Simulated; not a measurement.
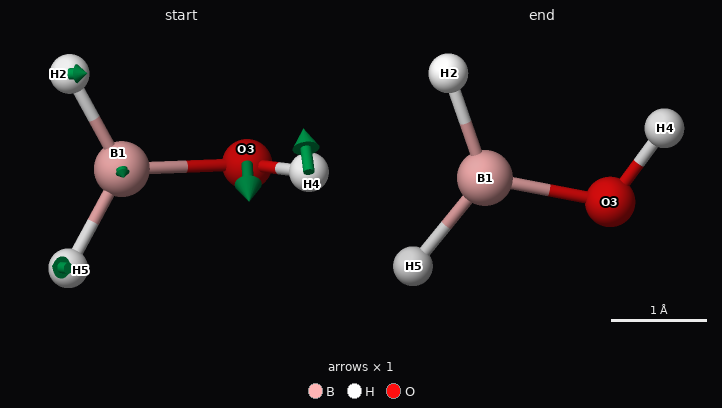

The structure of BH3O before (left) and after (right) a relaxation, at one scale. The green arrows give the displacements, at their true length.

Style: ball-and-stick. Shown face on.

The run prepares the start of a later molecular dynamics calculation, from a guessed geometry.

Method: RKS BLYP-D4/def2-SVP. Settings: no spin polarisation; force threshold 0.02 eV/Å; at most 40 steps.

Question: Describe what moved and what it gained.

Answer: H4 moves most after the best rigid fit: 0.53 Å. By element the largest moves are H 0.53 Å, O 0.53 Å, B 0.11 Å. Some distances before and after: B1–O3 1.410 → 1.358 Å, O3–H4 1.010 → 0.977 Å, B1–H2 1.190 → 1.219 Å, B1–H5 1.190 → 1.213 Å. Among the angles between lasting bonds that change: O3–B1–H5 120.0° → 116.1°, B1–O3–H4 109.5° → 113.3°, H2–B1–H5 120.0° → 122.7°. Among other motions, groups turn about B1–O3 by about 90°. Over 9 geometry steps the energy falls by 18.3 kcal/mol. The largest force component goes from 1.6 to 0.0017 eV/Å.

Run time: the BLYP-D4/def2-SVP relaxation behind this (5 atoms in its input) took 9.2 s on one thread of AMD EPYC 7R43 (Zen 3), with a peak memory of 0.11 GiB. The host was shared, so the time is rough. The program was a development build.
